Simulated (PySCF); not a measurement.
# C6H12 (2-ethyl-1-butene) at 6 levels

We compute a comparison of 6 runs (HF/STO-3G, HF/3-21G, B2PLYP/6-31G*, M06-2X/6-31G*, M06-L/6-31G*, SCS-MP2/6-31G*) of C6H12 (2-ethyl-1-butene). Input form: a Python script.

The results are computed with PySCF 2.14.0.

1 further run of the same task is left out (set aside as unsound or not needed).

## 1. The molecule

C6H12 has 18 atoms, charge 0, and is taken as a singlet. SMILES: `C=C(CC)CC`. The coordinates come from a GFN2-xTB relaxation. This is one conformer, not always the lowest.

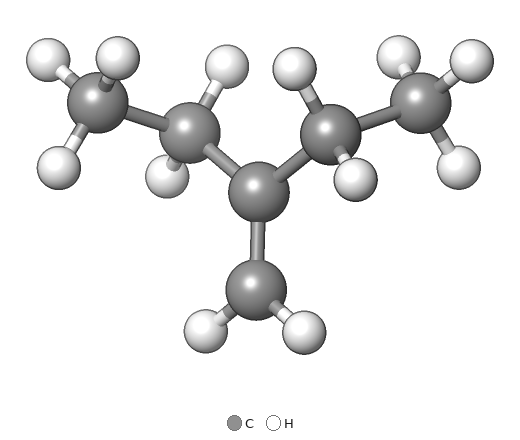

Viewed from a chosen angle; carbon grey, hydrogen white.

## 2. A single-point energy at HF/STO-3G (run 1)

Contents of geometry.xyz:

```xyz
18

C     -0.903290    -1.441650    -0.865210
C     -0.267890    -0.447780    -0.265770
C      0.859980    -0.692390     0.698640
C      2.217480    -0.516460     0.015520
C     -0.642100     0.989540    -0.505360
C     -1.642020     1.474860     0.546010
H     -0.656370    -2.473070    -0.676100
H     -1.697100    -1.265820    -1.572080
H      0.792160    -1.707080     1.095120
H      0.787730     0.006200     1.535220
H      2.318690    -1.221480    -0.806380
H      3.024010    -0.690620     0.724280
H      2.323300     0.489630    -0.383730
H     -1.089730     1.095230    -1.495170
H      0.249820     1.617840    -0.465850
H     -1.908370     2.513930     0.365450
H     -1.219520     1.396620     1.545270
H     -2.546770     0.872480     0.510140
```

Contents of calc.py:

```python
from pyscf import gto, scf

mol = gto.Mole()
mol.atom = 'geometry.xyz'
mol.verbose = 3
mol.max_memory = 1860
mol.basis = 'sto-3g'
mol.build()

hf = scf.RHF(mol)
hf.conv_tol = 1e-10
hf.kernel()
if not hf.converged:
    hf = hf.newton().run(hf.mo_coeff, hf.mo_occ)

e_final = hf.e_tot
print(f'total energy: {e_final:.8f} hartree')
```

On the command line:

```console
$ OMP_NUM_THREADS=1 python calc.py
```

The program printed:

```text
converged SCF energy = -231.401214219023
total energy: -231.40121422 hartree
```

It took 1.7 s on 1 thread of Intel Xeon at 2.70GHz, shared host; peak memory 0.1 GiB.

## 3. The energy at HF/3-21G (run 2)

Contents of calc.py:

```python
# 2-ethyl-1-butene
from pyscf import gto, scf

mol = gto.M(
    atom='''
C       -0.903290      -1.441650      -0.865210
C       -0.267890      -0.447780      -0.265770
C        0.859980      -0.692390       0.698640
C        2.217480      -0.516460       0.015520
C       -0.642100       0.989540      -0.505360
C       -1.642020       1.474860       0.546010
H       -0.656370      -2.473070      -0.676100
H       -1.697100      -1.265820      -1.572080
H        0.792160      -1.707080       1.095120
H        0.787730       0.006200       1.535220
H        2.318690      -1.221480      -0.806380
H        3.024010      -0.690620       0.724280
H        2.323300       0.489630      -0.383730
H       -1.089730       1.095230      -1.495170
H        0.249820       1.617840      -0.465850
H       -1.908370       2.513930       0.365450
H       -1.219520       1.396620       1.545270
H       -2.546770       0.872480       0.510140
''',
    spin=0,
    max_memory=1860,
    charge=0,
    verbose=3,
    basis='3-21g',
)

calc0 = scf.RHF(mol)
calc0.conv_tol = 1e-10
calc0.kernel()
if not calc0.converged:
    calc0 = calc0.newton().run(calc0.mo_coeff, calc0.mo_occ)

e_final = calc0.e_tot
print(f'total energy: {e_final:.8f} hartree')
```

On the command line:

```console
$ OMP_NUM_THREADS=1 python calc.py
```

The program printed:

```text
converged SCF energy = -232.882575830293
total energy: -232.88257583 hartree
```

Wall time 1.8 s (1 thread of Intel Xeon at 2.70GHz, shared host); peak memory 0.14 GiB.

Runs 3 to 4 aren't shown in full; the table further down has their settings and results.

## 4. The energy at M06-L/6-31G(d) (spherical functions) (run 5)

Contents of calc.py:

```python
# 2-ethyl-1-butene
from pyscf import gto, dft

mol = gto.Mole()
mol.atom = '''
C   -0.903290  -1.441650  -0.865210
C   -0.267890  -0.447780  -0.265770
C    0.859980  -0.692390   0.698640
C    2.217480  -0.516460   0.015520
C   -0.642100   0.989540  -0.505360
C   -1.642020   1.474860   0.546010
H   -0.656370  -2.473070  -0.676100
H   -1.697100  -1.265820  -1.572080
H    0.792160  -1.707080   1.095120
H    0.787730   0.006200   1.535220
H    2.318690  -1.221480  -0.806380
H    3.024010  -0.690620   0.724280
H    2.323300   0.489630  -0.383730
H   -1.089730   1.095230  -1.495170
H    0.249820   1.617840  -0.465850
H   -1.908370   2.513930   0.365450
H   -1.219520   1.396620   1.545270
H   -2.546770   0.872480   0.510140
'''
mol.basis = '6-31g*'
mol.verbose = 3
mol.max_memory = 1860
mol.build()

calc0 = dft.RKS(mol, xc='m06-l')
calc0.grids.level = 5
calc0.conv_tol = 1e-10
calc0.kernel()
if not calc0.converged:
    calc0 = calc0.newton().run(calc0.mo_coeff, calc0.mo_occ)

energy = calc0.e_tot
print(f'total energy: {energy:.8f} hartree')
```

On the command line:

```console
$ OMP_NUM_THREADS=1 python calc.py
```

The program printed:

```text
converged SCF energy = -235.797437009221
total energy: -235.79743701 hartree
```

It took 1.9 min on 1 thread of Intel Xeon at 2.70GHz, shared host; peak memory 0.64 GiB.

## 5. A single-point energy at SCS-MP2/6-31G(d) (spherical functions) (run 6)

Contents of run.py:

```python
from pyscf import gto, scf, mp

mol = gto.Mole()
mol.atom = '''
C     -1.706971    -2.724324    -1.635010
C     -0.506239    -0.846182    -0.502233
C      1.625127    -1.308427     1.320238
C      4.190430    -0.975968     0.029329
C     -1.213393     1.869960    -0.954992
C     -3.102968     2.787081     1.031809
H     -1.240360    -4.673425    -1.277644
H     -3.207054    -2.392053    -2.970801
H      1.496965    -3.225914     2.069477
H      1.488594     0.011716     2.901145
H      4.381689    -2.308263    -1.523837
H      5.714551    -1.305083     1.368691
H      4.390401     0.925267    -0.725145
H     -2.059291     2.069685    -2.825462
H      0.472091     3.057275    -0.880329
H     -3.606297     4.750639     0.690600
H     -2.304559     2.639229     2.920137
H     -4.812698     1.648748     0.964025
'''
mol.max_memory = 1860
mol.charge = 0
mol.unit = 'bohr'
mol.basis = '6-31g*'
mol.spin = 0
mol.verbose = 4
mol.build()

hf = scf.RHF(mol)
hf.conv_tol = 1e-10
hf.kernel()
if not hf.converged:
    hf = hf.newton().run(hf.mo_coeff, hf.mo_occ)

pt = mp.MP2(hf, frozen=6).run()
etot = hf.e_tot + 1.2 * pt.e_corr_os + pt.e_corr_ss / 3
print('E(%s) = %.9f' % ('SCS-MP2', etot))
```

On the command line:

```console
$ OMP_NUM_THREADS=1 python run.py
```

The program printed:

```text
PySCF version 2.14.0

[... 74 lines left out ...]
converged SCF energy = -234.174328007351
[... 1 line left out ...]
******** <class 'pyscf.mp.mp2.RMP2'> ********
nocc = 18, nmo = 102
frozen orbitals 6
E(RMP2) = -234.947720608716  E_corr = -0.773392601364659
E(SCS-RMP2) = -234.943113237951  E_corr = -0.768785230599761
E_corr(same-spin) = -0.183791412735958
E_corr(oppo-spin) = -0.589601188628702
E(SCS-MP2) = -234.943113238
```

It took 8.5 s on 1 thread of Intel Xeon at 2.70GHz, shared host; peak memory 0.33 GiB.

## 6. Overview of the runs

```tsv
run	level	frozen core orbitals	integration grid	energy (Eh)	dipole moment (D) of the reference	HOMO energy (eV)	LUMO energy (eV)	wall time
1	HF/STO-3G	–	–	-231.401214	0.41	-7.94	8.83	1.7 s
2	HF/3-21G	–	–	-232.882576	0.44	-9.32	5.16	1.8 s
3	B2PLYP/6-31G* (spherical functions)	6	5	-235.526973	0.44	-7.64	2.57	65 s
4	M06-2X/6-31G* (spherical functions)	–	5	-235.713202	0.42	-7.98	1.91	1.7 min
5	M06-L/6-31G* (spherical functions)	–	5	-235.797437	0.50	-5.81	0.16	1.9 min
6	SCS-MP2/6-31G* (spherical functions)	6	–	-234.943113	0.43	-9.27	5.07	8.5 s
```

## 7. Outcome

| quantity | value |
| --- | --- |
| run 6: total energy | -234.94311 Eh |
| run 6: dipole moment (Hartree–Fock density) | 0.43 D |
| run 6: HOMO energy (Hartree–Fock orbitals) | -9.27 eV |
| run 6: LUMO energy (Hartree–Fock orbitals) | 5.07 eV |
| run 6: HOMO–LUMO gap (Hartree–Fock orbitals) | 14.33 eV |
| run 6: correlation energy (6 core orbitals frozen) | -768.8 mEh |

What this shows: Over runs 1, 2, 3, 4, 5 the dipole moment (its size) runs from 0.41 D (HF/STO-3G) to 0.50 D (M06-L/6-31G*). The two ends differ in method and basis. Over runs 1, 2, 3, 4, 5 the HOMO–LUMO gap runs from 5.97 eV (M06-L/6-31G*) to 16.77 eV (HF/STO-3G). Totals of different functionals can't be ranked against each other. In run 1 the basis is minimal, so the values are rough. All runs together took 4.9 min, the longest 1.9 min.
